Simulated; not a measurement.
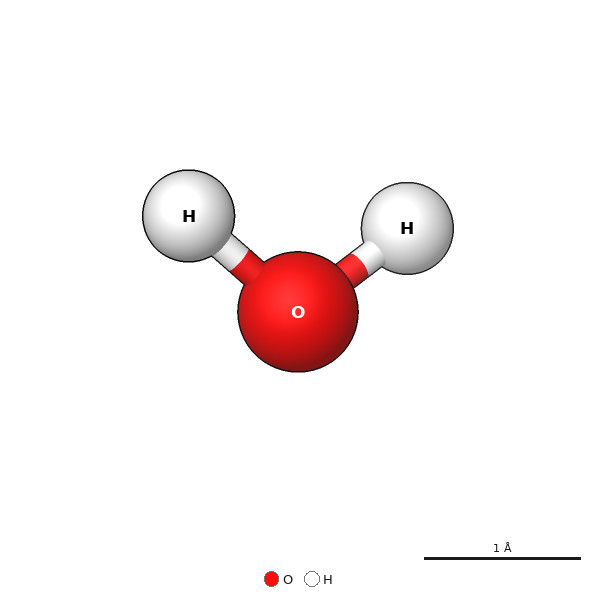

Ball-and-stick drawing of a structure. Every bond is drawn as one stick, whatever its order.

The geometry was computed by an optimisation with PBE0-D4/def2-TZVP.

Count the atoms of each element.

Answer. H2O, 3 atoms: 2 hydrogen and 1 oxygen.

What is the point group of this geometry?

Answer. C2v.

Count the bonded pairs by element.

Answer. 2 O–H. Sticks follow a distance rule.

Run time: a run of the PBE0-D4/def2-TZVP relaxation behind this (3 atoms in its input) took 0.7 s of wall time on 4 threads of Arm Neoverse V1. The host was shared with other jobs. The program was a development build.
